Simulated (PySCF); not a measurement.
**C₆H₁₄FNSi: density, localisation and related maps**

Input

```
{"job": {"kind": "nmr", "xc": "PBE0", "basis": "pcSseg-1"}, "charge": 0, "multiplicity": 1}
C      4.142729    -0.586333     0.572493
C      3.077833    -1.149180     0.034528
C      2.000905    -0.403456    -0.688062
C      0.656303    -0.532256     0.021815
F      0.268405    -1.873134    -0.008076
Si    -0.707280     0.530940    -0.806489
N     -2.008713     0.675121     0.299664
C     -2.498970    -0.427935     1.096526
C     -3.025740     1.673683     0.078885
H      4.888110    -1.158497     1.098144
H      4.318133     0.474979     0.500770
H      2.913987    -2.214954     0.121436
H      1.892024    -0.802305    -1.699703
H      2.249589     0.655546    -0.757563
H      0.781774    -0.298909     1.085466
H     -0.194536     1.891010    -0.995798
H     -0.987327    -0.099155    -2.109194
H     -2.806270    -0.062390     2.080623
H     -1.722759    -1.174714     1.226492
H     -3.364502    -0.907394     0.625827
H     -3.864906     1.274715    -0.502050
H     -2.601506     2.514254    -0.462233
H     -3.412035     2.027350     1.038039
```

Command:

```sh
OMP_NUM_THREADS=1 python probes_run.py task.json out
```

Geometry: GFN2-xTB.

Computed with PBE0/pcSseg-1, SCF density, gas phase, non-relativistic (PySCF).

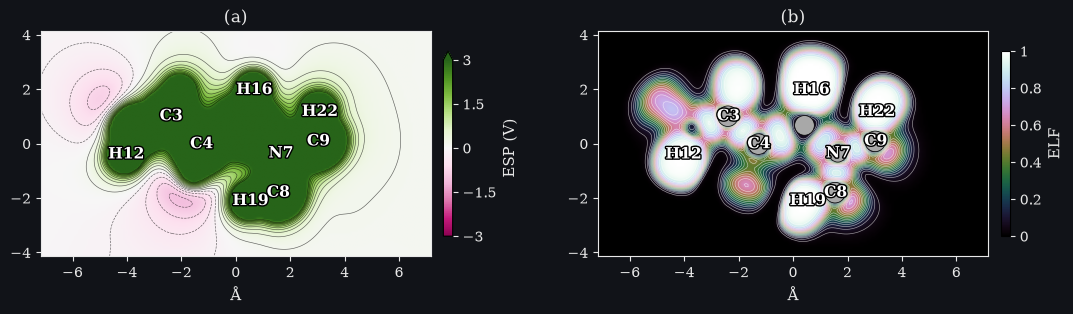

Figure 1. (a) molecular electrostatic potential; (b) electron localisation function on the plane of atoms C8, N7 and C9. Grey discs cover the atomic cores in the ELF map.

Interpret the plot.

- The section cuts through C, N and H sites.
- C–N (1.44 Å): the ELF peaks at about 0.90 between the atoms: a covalent bond.
- C–H (1.08 Å): the ELF climbs to about 1 towards the hydrogen, as it does in any bond to H (an ordinary covalent bond to hydrogen).
- C–C (1.53 Å): the ELF peaks at about 0.95 between the atoms (a shared electron pair).
- In this plane, outside the dense part of the molecule, the potential is most negative (−1.1 V) near F5, which lies off the plane.

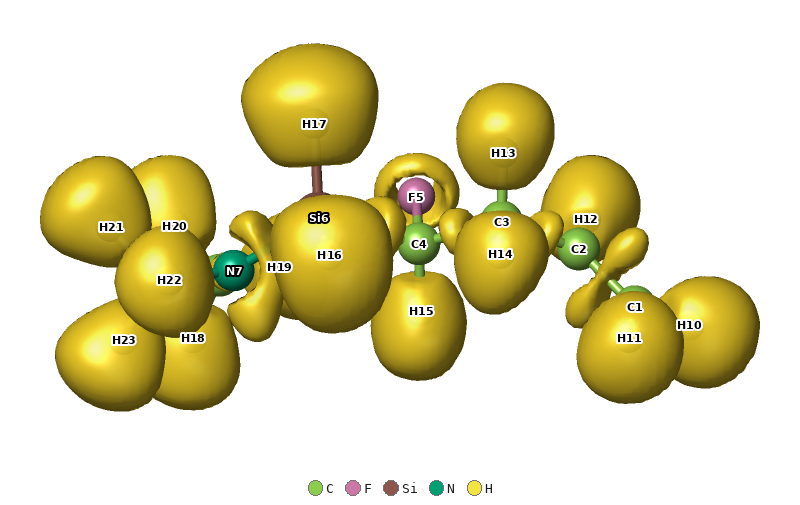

Figure 2. Isosurface of the electron localisation function at 0.85 (yellow), seen from one side. Only the valence region is drawn (cores and ρ < 0.01 e/Å³ removed).

What do the ELF domains correspond to?

The ELF exceeds this value in three regions between bonded C–C atoms (shared pairs), two regions between bonded C–N atoms (shared pairs), one region between bonded C–Si atoms (shared pairs), 14 regions around hydrogen nuclei, one region on N in which the atom's valence shell and bonds are merged and one region wrapped around F (its lone pairs, merged into a ring or cap). Along the contacts the grid gives the following. C–C (1.32 Å): the ELF peaks at about 0.90 between the atoms; a short, multiple covalent bond. C–F (1.40 Å): the ELF peaks at about 0.85 between the atoms; a polar covalent bond.

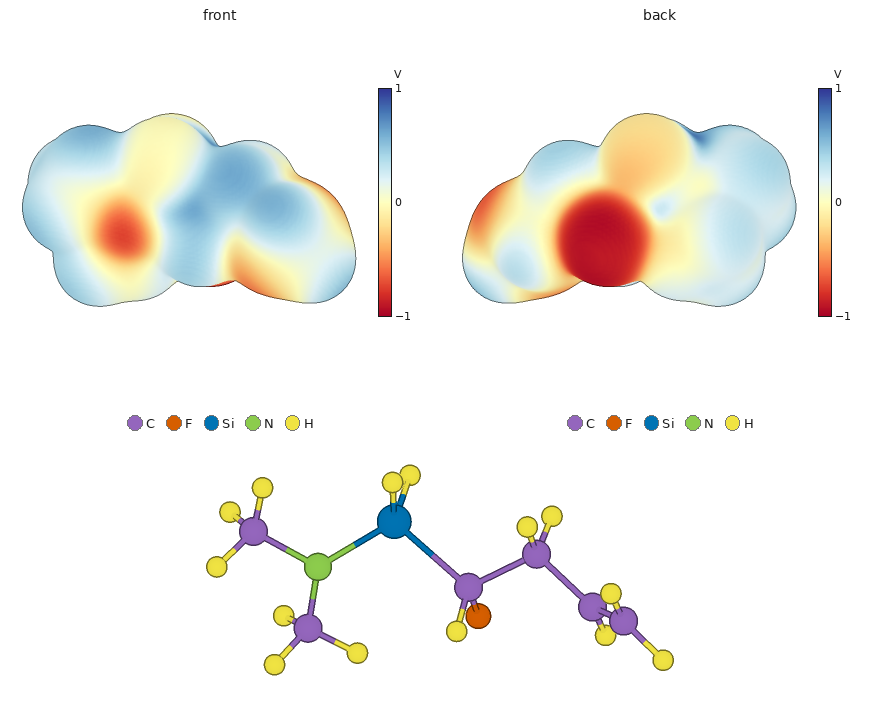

Figure 3. The molecular electrostatic potential painted on the density surface at 0.001 e/bohr³, seen from the front and from behind; red is negative and blue positive. The bare structure is drawn below in the same view.

Describe the electrostatic potential map.

The most negative region (about −0.9 V, or −21 kcal/mol for a unit charge) lies over F5, the most positive (about +0.6 V, or +14 kcal/mol for a unit charge) over C4, Si6 and H14.

Timing: a run of the PBE0/pcSseg-1 NMR shielding calculation behind this (23 atoms in its input) took 73 s (wall time) on one thread of Intel Xeon, with a peak memory of 1 GiB. The host was shared, so the time is rough.
